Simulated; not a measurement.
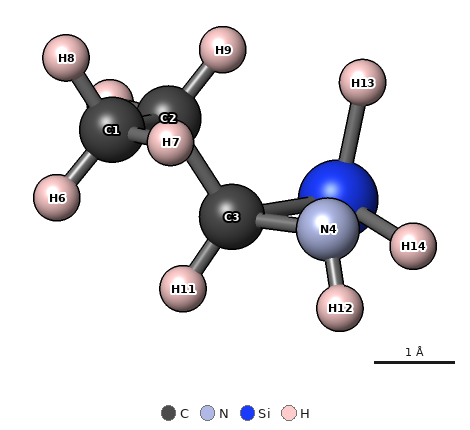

Fig. 1: The structure as given in the input (ball-and-stick view, seen at a tilt; atoms are numbered from 1 in the order of the input).

**C₃H₉NSi: molecular dynamics (part 1 of 3)**

- system: C₃H₉NSi
- method: RKS PBE0-D4/def2-SVP

It belongs to a series of runs on one base structure; here: dynamics from the highest image of the converged band. Figures and captions count atoms from 1; the log counts them from 0 in places.

Input:
```yaml
crystal:
  periodic: [false, false, false]
  atoms:
    - { symbol: C, position_ang: [-1.541862, 0.779708, 0.805152] }
    - { symbol: C, position_ang: [-0.239196, 0.900219, 0.025543] }
    - { symbol: C, position_ang: [0.145409, -0.401786, -0.647067] }
    - { symbol: "N", position_ang: [0.663501, -1.387374, 0.206333] }
    - { symbol: Si, position_ang: [2.009438, -0.538925, -1.264979] }
    - { symbol: H, position_ang: [-2.379082, 0.486755, 0.150979] }
    - { symbol: H, position_ang: [-1.448926, 0.019147, 1.595411] }
    - { symbol: H, position_ang: [-1.811474, 1.734361, 1.282696] }
    - { symbol: H, position_ang: [0.577332, 1.201686, 0.70101] }
    - { symbol: H, position_ang: [-0.323818, 1.688708, -0.740678] }
    - { symbol: H, position_ang: [-0.573272, -0.736717, -1.411406] }
    - { symbol: H, position_ang: [0.333183, -2.309336, -0.092587] }
    - { symbol: H, position_ang: [2.626659, 0.378955, -0.216226] }
    - { symbol: H, position_ang: [1.949007, -1.844702, -0.365379] }
basis:
  gaussian: { orbitals: def2-SVP }
hamiltonian:
  xc: pbe0
  dispersion: d4
md:
  timestep: 0.5
  n_steps: 200
  ensemble: nve
  temperature: 100.0
  initial_velocities: maxwell_boltzmann
  seed: 5398
```

Command:
```bash
dft run input.yaml --threads 2 --pin off --max-ram 3072MiB --backend cpu --events-out ev --progress --plain --runs-dir out
```

What the program printed:
```
Engine: dft, x86_64-unknown-linux-gnu
Functional definition: PBE0
  parameter a = 0.25
  parameter kappa = 0.804
  parameter beta = 0.06672455060314922
  exchange = (1 - a)*pbe_x(kappa = kappa, mu = beta*pi^2/3) + a*exact_x
  correlation = pbe_c(beta = beta)
1330 factors; integrals over basis functions are off by at most 3.4e-4 eV
mean field evaluation 1: about -12597.7049 eV, gradient 6.2e1 eV
mean field evaluation 2: about -12572.0665 eV, gradient 1.1e2 eV
mean field evaluation 4: about -12607.3039 eV, gradient 1.2e1 eV
mean field evaluation 8: about -12607.6823 eV, gradient 3.0e-1 eV
mean field evaluation 16: about -12607.6825 eV, gradient 3.3e-5 eV
mean field -12607.68251363 eV, -463.3237865817 hartree, gradient 3.3e-5 eV, S^2 0.000000; 0 other end points of the search recorded, 0 dependent functions left out
the calculation of the forces begins
reference -12607.68254199 eV, -463.3237876240 hartree; 24, 24 occupied and 95, 95 virtual orbitals, 1330 factors
md step     0: t =     0.00 fs  T =   100.0 K  F+E_penalty+E_count = -12607.93358162 eV  E_kin = 0.155112 eV  conserved = -12607.77846962 eV  (26 SCF iters)
these checks for a lower state are left out or cut short: starts, cluster_reference, orbital_swaps, neighbouring_geometries, increment
1330 factors; integrals over basis functions are off by at most 3.4e-4 eV
mean field -12607.67903263 eV, -463.3236586575 hartree, gradient 1.2e-5 eV, S^2 0.000000; 0 other end points of the search recorded, 0 dependent functions left out
the calculation of the forces begins
reference -12607.67906096 eV, -463.3236596986 hartree; 24, 24 occupied and 95, 95 virtual orbitals, 1330 factors
md step     1: t =     0.50 fs  T =    97.8 K  F+E_penalty+E_count = -12607.93012633 eV  E_kin = 0.151732 eV  conserved = -12607.77839422 eV  (26 SCF iters)
[... from here on the SCF iterations and repeated set-up lines of each step are left out, up to the last step ...]
md step     2: t =     1.00 fs  T =    91.9 K  F+E_penalty+E_count = -12607.92075423 eV  E_kin = 0.142541 eV  conserved = -12607.77821280 eV  (26 SCF iters)
md step     3: t =     1.50 fs  T =    84.0 K  F+E_penalty+E_count = -12607.90827628 eV  E_kin = 0.130288 eV  conserved = -12607.77798859 eV  (26 SCF iters)
md step     4: t =     2.00 fs  T =    76.3 K  F+E_penalty+E_count = -12607.89618183 eV  E_kin = 0.118385 eV  conserved = -12607.77779712 eV  (25 SCF iters)
md step     5: t =     2.50 fs  T =    70.8 K  F+E_penalty+E_count = -12607.88746586 eV  E_kin = 0.109769 eV  conserved = -12607.77769694 eV  (24 SCF iters)
md step     6: t =     3.00 fs  T =    68.3 K  F+E_penalty+E_count = -12607.88371305 eV  E_kin = 0.106004 eV  conserved = -12607.77770868 eV  (25 SCF iters)
md step     7: t =     3.50 fs  T =    69.0 K  F+E_penalty+E_count = -12607.88476814 eV  E_kin = 0.106957 eV  conserved = -12607.77781067 eV  (26 SCF iters)
md step     8: t =     4.00 fs  T =    71.6 K  F+E_penalty+E_count = -12607.88905801 eV  E_kin = 0.111104 eV  conserved = -12607.77795409 eV  (26 SCF iters)
md step     9: t =     4.50 fs  T =    75.0 K  F+E_penalty+E_count = -12607.89434972 eV  E_kin = 0.116265 eV  conserved = -12607.77808453 eV  (25 SCF iters)
md step    10: t =     5.00 fs  T =    77.7 K  F+E_penalty+E_count = -12607.89861172 eV  E_kin = 0.120453 eV  conserved = -12607.77815866 eV  (25 SCF iters)
md step    11: t =     5.50 fs  T =    79.0 K  F+E_penalty+E_count = -12607.90070616 eV  E_kin = 0.122553 eV  conserved = -12607.77815300 eV  (26 SCF iters)
md step    12: t =     6.00 fs  T =    79.1 K  F+E_penalty+E_count = -12607.90076952 eV  E_kin = 0.122704 eV  conserved = -12607.77806583 eV  (25 SCF iters)
md step    13: t =     6.50 fs  T =    78.9 K  F+E_penalty+E_count = -12607.90023291 eV  E_kin = 0.122314 eV  conserved = -12607.77791889 eV  (26 SCF iters)
md step    14: t =     7.00 fs  T =    79.8 K  F+E_penalty+E_count = -12607.90146103 eV  E_kin = 0.123704 eV  conserved = -12607.77775684 eV  (26 SCF iters)
md step    15: t =     7.50 fs  T =    83.4 K  F+E_penalty+E_count = -12607.90703603 eV  E_kin = 0.129398 eV  conserved = -12607.77763773 eV  (25 SCF iters)
md step    16: t =     8.00 fs  T =    91.1 K  F+E_penalty+E_count = -12607.91884833 eV  E_kin = 0.141237 eV  conserved = -12607.77761168 eV  (26 SCF iters)
md step    17: t =     8.50 fs  T =   102.9 K  F+E_penalty+E_count = -12607.93733221 eV  E_kin = 0.159638 eV  conserved = -12607.77769461 eV  (26 SCF iters)
md step    18: t =     9.00 fs  T =   118.2 K  F+E_penalty+E_count = -12607.96124219 eV  E_kin = 0.183389 eV  conserved = -12607.77785300 eV  (26 SCF iters)
md step    19: t =     9.50 fs  T =   135.5 K  F+E_penalty+E_count = -12607.98817256 eV  E_kin = 0.210155 eV  conserved = -12607.77801736 eV  (31 SCF iters)
md step    20: t =    10.00 fs  T =   153.1 K  F+E_penalty+E_count = -12608.01562188 eV  E_kin = 0.237504 eV  conserved = -12607.77811740 eV  (28 SCF iters)
md step    21: t =    10.50 fs  T =   170.2 K  F+E_penalty+E_count = -12608.04207979 eV  E_kin = 0.263964 eV  conserved = -12607.77811538 eV  (30 SCF iters)
md step    22: t =    11.00 fs  T =   186.7 K  F+E_penalty+E_count = -12608.06760609 eV  E_kin = 0.289583 eV  conserved = -12607.77802346 eV  (30 SCF iters)
md step    23: t =    11.50 fs  T =   203.6 K  F+E_penalty+E_count = -12608.09365779 eV  E_kin = 0.315765 eV  conserved = -12607.77789299 eV  (31 SCF iters)
md step    24: t =    12.00 fs  T =   222.1 K  F+E_penalty+E_count = -12608.12232669 eV  E_kin = 0.344543 eV  conserved = -12607.77778386 eV  (31 SCF iters)
md step    25: t =    12.50 fs  T =   243.5 K  F+E_penalty+E_count = -12608.15541849 eV  E_kin = 0.377679 eV  conserved = -12607.77773939 eV  (31 SCF iters)
md step    26: t =    13.00 fs  T =   268.2 K  F+E_penalty+E_count = -12608.19377617 eV  E_kin = 0.416003 eV  conserved = -12607.77777367 eV  (31 SCF iters, 3 dispersion substeps)
md step    27: t =    13.50 fs  T =   296.0 K  F+E_penalty+E_count = -12608.23703924 eV  E_kin = 0.459162 eV  conserved = -12607.77787676 eV  (30 SCF iters, 3 dispersion substeps)
md step    28: t =    14.00 fs  T =   326.1 K  F+E_penalty+E_count = -12608.28378098 eV  E_kin = 0.505755 eV  conserved = -12607.77802630 eV  (31 SCF iters, 3 dispersion substeps)
md step    29: t =    14.50 fs  T =   356.9 K  F+E_penalty+E_count = -12608.33185378 eV  E_kin = 0.553657 eV  conserved = -12607.77819651 eV  (30 SCF iters, 3 dispersion substeps)
md step    30: t =    15.00 fs  T =   387.1 K  F+E_penalty+E_count = -12608.37879950 eV  E_kin = 0.600437 eV  conserved = -12607.77836278 eV  (30 SCF iters, 3 dispersion substeps)
md step    31: t =    15.50 fs  T =   415.0 K  F+E_penalty+E_count = -12608.42225503 eV  E_kin = 0.643755 eV  conserved = -12607.77849978 eV  (31 SCF iters, 3 dispersion substeps)
md step    32: t =    16.00 fs  T =   439.5 K  F+E_penalty+E_count = -12608.46034638 eV  E_kin = 0.681761 eV  conserved = -12607.77858564 eV  (31 SCF iters, 3 dispersion substeps)
md step    33: t =    16.50 fs  T =   459.9 K  F+E_penalty+E_count = -12608.49203465 eV  E_kin = 0.713431 eV  conserved = -12607.77860350 eV  (30 SCF iters, 3 dispersion substeps)
md step    34: t =    17.00 fs  T =   476.3 K  F+E_penalty+E_count = -12608.51735223 eV  E_kin = 0.738801 eV  conserved = -12607.77855166 eV  (30 SCF iters, 3 dispersion substeps)
md step    35: t =    17.50 fs  T =   489.3 K  F+E_penalty+E_count = -12608.53740467 eV  E_kin = 0.758955 eV  conserved = -12607.77844959 eV  (30 SCF iters, 3 dispersion substeps)
md step    36: t =    18.00 fs  T =   500.1 K  F+E_penalty+E_count = -12608.55404932 eV  E_kin = 0.775713 eV  conserved = -12607.77833626 eV  (30 SCF iters, 3 dispersion substeps)
md step    37: t =    18.50 fs  T =   510.0 K  F+E_penalty+E_count = -12608.56928164 eV  E_kin = 0.791025 eV  conserved = -12607.77825694 eV  (31 SCF iters, 3 dispersion substeps)
md step    38: t =    19.00 fs  T =   519.8 K  F+E_penalty+E_count = -12608.58454549 eV  E_kin = 0.806306 eV  conserved = -12607.77823980 eV  (31 SCF iters, 3 dispersion substeps)
md step    39: t =    19.50 fs  T =   530.0 K  F+E_penalty+E_count = -12608.60030146 eV  E_kin = 0.822020 eV  conserved = -12607.77828167 eV  (27 SCF iters, 3 dispersion substeps)
md step    40: t =    20.00 fs  T =   540.1 K  F+E_penalty+E_count = -12608.61606990 eV  E_kin = 0.837718 eV  conserved = -12607.77835240 eV  (30 SCF iters, 3 dispersion substeps)
md step    41: t =    20.50 fs  T =   549.6 K  F+E_penalty+E_count = -12608.63087862 eV  E_kin = 0.852463 eV  conserved = -12607.77841596 eV  (30 SCF iters, 3 dispersion substeps)
md step    42: t =    21.00 fs  T =   557.9 K  F+E_penalty+E_count = -12608.64380941 eV  E_kin = 0.865359 eV  conserved = -12607.77844996 eV  (30 SCF iters, 3 dispersion substeps)
md step    43: t =    21.50 fs  T =   564.7 K  F+E_penalty+E_count = -12608.65435955 eV  E_kin = 0.875911 eV  conserved = -12607.77844886 eV  (30 SCF iters, 3 dispersion substeps)
md step    44: t =    22.00 fs  T =   570.0 K  F+E_penalty+E_count = -12608.66255124 eV  E_kin = 0.884135 eV  conserved = -12607.77841630 eV  (30 SCF iters, 3 dispersion substeps)
md step    45: t =    22.50 fs  T =   574.1 K  F+E_penalty+E_count = -12608.66888974 eV  E_kin = 0.890531 eV  conserved = -12607.77835831 eV  (29 SCF iters, 3 dispersion substeps)
md step    46: t =    23.00 fs  T =   577.6 K  F+E_penalty+E_count = -12608.67426835 eV  E_kin = 0.895985 eV  conserved = -12607.77828340 eV  (29 SCF iters, 3 dispersion substeps)
md step    47: t =    23.50 fs  T =   581.3 K  F+E_penalty+E_count = -12608.67982440 eV  E_kin = 0.901619 eV  conserved = -12607.77820588 eV  (30 SCF iters, 3 dispersion substeps)
md step    48: t =    24.00 fs  T =   585.7 K  F+E_penalty+E_count = -12608.68670861 eV  E_kin = 0.908564 eV  conserved = -12607.77814494 eV  (29 SCF iters, 3 dispersion substeps)
md step    49: t =    24.50 fs  T =   591.6 K  F+E_penalty+E_count = -12608.69578703 eV  E_kin = 0.917669 eV  conserved = -12607.77811757 eV  (29 SCF iters, 3 dispersion substeps)
md step    50: t =    25.00 fs  T =   599.1 K  F+E_penalty+E_count = -12608.70737665 eV  E_kin = 0.929245 eV  conserved = -12607.77813118 eV  (29 SCF iters, 3 dispersion substeps)
md step    51: t =    25.50 fs  T =   607.9 K  F+E_penalty+E_count = -12608.72113163 eV  E_kin = 0.942952 eV  conserved = -12607.77817920 eV  (29 SCF iters, 3 dispersion substeps)
md step    52: t =    26.00 fs  T =   617.6 K  F+E_penalty+E_count = -12608.73614861 eV  E_kin = 0.957906 eV  conserved = -12607.77824224 eV  (29 SCF iters, 3 dispersion substeps)
md step    53: t =    26.50 fs  T =   627.3 K  F+E_penalty+E_count = -12608.75128189 eV  E_kin = 0.972990 eV  conserved = -12607.77829203 eV  (29 SCF iters, 3 dispersion substeps)
md step    54: t =    27.00 fs  T =   636.5 K  F+E_penalty+E_count = -12608.76559552 eV  E_kin = 0.987296 eV  conserved = -12607.77829957 eV  (29 SCF iters, 3 dispersion substeps)
md step    55: t =    27.50 fs  T =   645.1 K  F+E_penalty+E_count = -12608.77882165 eV  E_kin = 1.000576 eV  conserved = -12607.77824601 eV  (31 SCF iters, 3 dispersion substeps)
md step    56: t =    28.00 fs  T =   653.4 K  F+E_penalty+E_count = -12608.79165843 eV  E_kin = 1.013527 eV  conserved = -12607.77813155 eV  (31 SCF iters, 3 dispersion substeps)
md step    57: t =    28.50 fs  T =   662.6 K  F+E_penalty+E_count = -12608.80575138 eV  E_kin = 1.027767 eV  conserved = -12607.77798414 eV  (31 SCF iters, 3 dispersion substeps)
md step    58: t =    29.00 fs  T =   674.0 K  F+E_penalty+E_count = -12608.82326095 eV  E_kin = 1.045407 eV  conserved = -12607.77785356 eV  (27 SCF iters, 3 dispersion substeps)
md step    59: t =    29.50 fs  T =   688.7 K  F+E_penalty+E_count = -12608.84610006 eV  E_kin = 1.068306 eV  conserved = -12607.77779377 eV  (29 SCF iters, 3 dispersion substeps)
md step    60: t =    30.00 fs  T =   707.4 K  F+E_penalty+E_count = -12608.87511511 eV  E_kin = 1.097276 eV  conserved = -12607.77783928 eV  (29 SCF iters, 3 dispersion substeps)
md step    61: t =    30.50 fs  T =   729.5 K  F+E_penalty+E_count = -12608.90957007 eV  E_kin = 1.131582 eV  conserved = -12607.77798820 eV  (29 SCF iters, 3 dispersion substeps)
md step    62: t =    31.00 fs  T =   753.6 K  F+E_penalty+E_count = -12608.94719227 eV  E_kin = 1.168991 eV  conserved = -12607.77820079 eV  (29 SCF iters, 3 dispersion substeps)
md step    63: t =    31.50 fs  T =   777.7 K  F+E_penalty+E_count = -12608.98479814 eV  E_kin = 1.206383 eV  conserved = -12607.77841488 eV  (31 SCF iters, 3 dispersion substeps)
md step    64: t =    32.00 fs  T =   799.9 K  F+E_penalty+E_count = -12609.01925761 eV  E_kin = 1.240687 eV  conserved = -12607.77857080 eV  (31 SCF iters, 3 dispersion substeps)
md step    65: t =    32.50 fs  T =   818.6 K  F+E_penalty+E_count = -12609.04841835 eV  E_kin = 1.269786 eV  conserved = -12607.77863258 eV  (31 SCF iters, 3 dispersion substeps)
md step    66: t =    33.00 fs  T =   833.6 K  F+E_penalty+E_count = -12609.07165974 eV  E_kin = 1.293060 eV  conserved = -12607.77859943 eV  (30 SCF iters, 3 dispersion substeps)
md step    67: t =    33.50 fs  T =   845.5 K  F+E_penalty+E_count = -12609.08990461 eV  E_kin = 1.311406 eV  conserved = -12607.77849898 eV  (30 SCF iters, 3 dispersion substeps)
md step    68: t =    34.00 fs  T =   855.4 K  F+E_penalty+E_count = -12609.10514202 eV  E_kin = 1.326762 eV  conserved = -12607.77838038 eV  (31 SCF iters, 3 dispersion substeps)
md step    69: t =    34.50 fs  T =   864.8 K  F+E_penalty+E_count = -12609.11964377 eV  E_kin = 1.341351 eV  conserved = -12607.77829318 eV  (31 SCF iters, 3 dispersion substeps)
md step    70: t =    35.00 fs  T =   874.8 K  F+E_penalty+E_count = -12609.13516032 eV  E_kin = 1.356886 eV  conserved = -12607.77827453 eV  (29 SCF iters, 3 dispersion substeps)
md step    71: t =    35.50 fs  T =   885.8 K  F+E_penalty+E_count = -12609.15232076 eV  E_kin = 1.373982 eV  conserved = -12607.77833890 eV  (29 SCF iters, 3 dispersion substeps)
md step    72: t =    36.00 fs  T =   897.4 K  F+E_penalty+E_count = -12609.17038633 eV  E_kin = 1.391909 eV  conserved = -12607.77847706 eV  (30 SCF iters, 3 dispersion substeps)
md step    73: t =    36.50 fs  T =   908.2 K  F+E_penalty+E_count = -12609.18739644 eV  E_kin = 1.408739 eV  conserved = -12607.77865696 eV  (29 SCF iters, 3 dispersion substeps)
md step    74: t =    37.00 fs  T =   916.7 K  F+E_penalty+E_count = -12609.20067235 eV  E_kin = 1.421840 eV  conserved = -12607.77883216 eV  (29 SCF iters, 3 dispersion substeps)
md step    75: t =    37.50 fs  T =   921.0 K  F+E_penalty+E_count = -12609.20755828 eV  E_kin = 1.428606 eV  conserved = -12607.77895227 eV  (29 SCF iters, 3 dispersion substeps)
md step    76: t =    38.00 fs  T =   920.1 K  F+E_penalty+E_count = -12609.20621876 eV  E_kin = 1.427239 eV  conserved = -12607.77897965 eV  (29 SCF iters, 3 dispersion substeps)
md step    77: t =    38.50 fs  T =   913.7 K  F+E_penalty+E_count = -12609.19623684 eV  E_kin = 1.417332 eV  conserved = -12607.77890528 eV  (28 SCF iters, 3 dispersion substeps)
md step    78: t =    39.00 fs  T =   902.6 K  F+E_penalty+E_count = -12609.17874582 eV  E_kin = 1.399983 eV  conserved = -12607.77876253 eV  (29 SCF iters, 3 dispersion substeps)
md step    79: t =    39.50 fs  T =   887.9 K  F+E_penalty+E_count = -12609.15591632 eV  E_kin = 1.377295 eV  conserved = -12607.77862114 eV  (29 SCF iters, 3 dispersion substeps)
md step    80: t =    40.00 fs  T =   871.2 K  F+E_penalty+E_count = -12609.12990222 eV  E_kin = 1.351344 eV  conserved = -12607.77855859 eV  (29 SCF iters, 3 dispersion substeps)
md step    81: t =    40.50 fs  T =   853.0 K  F+E_penalty+E_count = -12609.10168864 eV  E_kin = 1.323070 eV  conserved = -12607.77861838 eV  (29 SCF iters, 3 dispersion substeps)
md step    82: t =    41.00 fs  T =   832.7 K  F+E_penalty+E_count = -12609.07045525 eV  E_kin = 1.291671 eV  conserved = -12607.77878386 eV  (29 SCF iters, 3 dispersion substeps)
md step    83: t =    41.50 fs  T =   809.0 K  F+E_penalty+E_count = -12609.03384552 eV  E_kin = 1.254863 eV  conserved = -12607.77898264 eV  (29 SCF iters, 3 dispersion substeps)
md step    84: t =    42.00 fs  T =   780.0 K  F+E_penalty+E_count = -12608.98904632 eV  E_kin = 1.209919 eV  conserved = -12607.77912718 eV  (29 SCF iters, 3 dispersion substeps)
md step    85: t =    42.50 fs  T =   744.6 K  F+E_penalty+E_count = -12608.93412162 eV  E_kin = 1.154969 eV  conserved = -12607.77915274 eV  (29 SCF iters, 3 dispersion substeps)
md step    86: t =    43.00 fs  T =   702.7 K  F+E_penalty+E_count = -12608.86899318 eV  E_kin = 1.089952 eV  conserved = -12607.77904102 eV  (29 SCF iters, 3 dispersion substeps)
md step    87: t =    43.50 fs  T =   655.6 K  F+E_penalty+E_count = -12608.79571468 eV  E_kin = 1.016896 eV  conserved = -12607.77881916 eV  (29 SCF iters, 3 dispersion substeps)
md step    88: t =    44.00 fs  T =   605.7 K  F+E_penalty+E_count = -12608.71805190 eV  E_kin = 0.939511 eV  conserved = -12607.77854078 eV  (29 SCF iters, 3 dispersion substeps)
md step    89: t =    44.50 fs  T =   556.0 K  F+E_penalty+E_count = -12608.64062877 eV  E_kin = 0.862362 eV  conserved = -12607.77826654 eV  (29 SCF iters, 3 dispersion substeps)
md step    90: t =    45.00 fs  T =   509.2 K  F+E_penalty+E_count = -12608.56795342 eV  E_kin = 0.789905 eV  conserved = -12607.77804803 eV  (29 SCF iters, 3 dispersion substeps)
md step    91: t =    45.50 fs  T =   467.8 K  F+E_penalty+E_count = -12608.50359084 eV  E_kin = 0.725675 eV  conserved = -12607.77791588 eV  (29 SCF iters, 3 dispersion substeps)
md step    92: t =    46.00 fs  T =   433.1 K  F+E_penalty+E_count = -12608.44967115 eV  E_kin = 0.671797 eV  conserved = -12607.77787438 eV  (26 SCF iters, 3 dispersion substeps)
md step    93: t =    46.50 fs  T =   405.5 K  F+E_penalty+E_count = -12608.40683259 eV  E_kin = 0.628932 eV  conserved = -12607.77790047 eV  (26 SCF iters, 3 dispersion substeps)
md step    94: t =    47.00 fs  T =   384.7 K  F+E_penalty+E_count = -12608.37460171 eV  E_kin = 0.596651 eV  conserved = -12607.77795054 eV  (26 SCF iters, 3 dispersion substeps)
md step    95: t =    47.50 fs  T =   370.1 K  F+E_penalty+E_count = -12608.35208468 eV  E_kin = 0.574106 eV  conserved = -12607.77797917 eV  (26 SCF iters, 3 dispersion substeps)
md step    96: t =    48.00 fs  T =   361.5 K  F+E_penalty+E_count = -12608.33869605 eV  E_kin = 0.560737 eV  conserved = -12607.77795906 eV  (26 SCF iters, 3 dispersion substeps)
md step    97: t =    48.50 fs  T =   358.9 K  F+E_penalty+E_count = -12608.33459848 eV  E_kin = 0.556701 eV  conserved = -12607.77789704 eV  (27 SCF iters, 3 dispersion substeps)
md step    98: t =    49.00 fs  T =   362.8 K  F+E_penalty+E_count = -12608.34061763 eV  E_kin = 0.562787 eV  conserved = -12607.77783099 eV  (26 SCF iters, 3 dispersion substeps)
md step    99: t =    49.50 fs  T =   373.8 K  F+E_penalty+E_count = -12608.35767322 eV  E_kin = 0.579863 eV  conserved = -12607.77780981 eV  (26 SCF iters, 3 dispersion substeps)
md step   100: t =    50.00 fs  T =   392.1 K  F+E_penalty+E_count = -12608.38604373 eV  E_kin = 0.608178 eV  conserved = -12607.77786530 eV  (26 SCF iters, 3 dispersion substeps)
md step   101: t =    50.50 fs  T =   417.0 K  F+E_penalty+E_count = -12608.42487362 eV  E_kin = 0.646875 eV  conserved = -12607.77799825 eV  (26 SCF iters, 3 dispersion substeps)
md step   102: t =    51.00 fs  T =   447.4 K  F+E_penalty+E_count = -12608.47214500 eV  E_kin = 0.693964 eV  conserved = -12607.77818091 eV  (26 SCF iters, 3 dispersion substeps)
md step   103: t =    51.50 fs  T =   481.4 K  F+E_penalty+E_count = -12608.52507361 eV  E_kin = 0.746700 eV  conserved = -12607.77837390 eV  (26 SCF iters, 3 dispersion substeps)
```

Cost: the PBE0-D4/def2-SVP dynamics run behind this (14 atoms in its input) took 6.5 min on 2 threads of Intel Xeon 6975P-C (Granite Rapids), with a peak memory of 0.3 GiB. The host was shared, so the time is rough. The program was a development build.
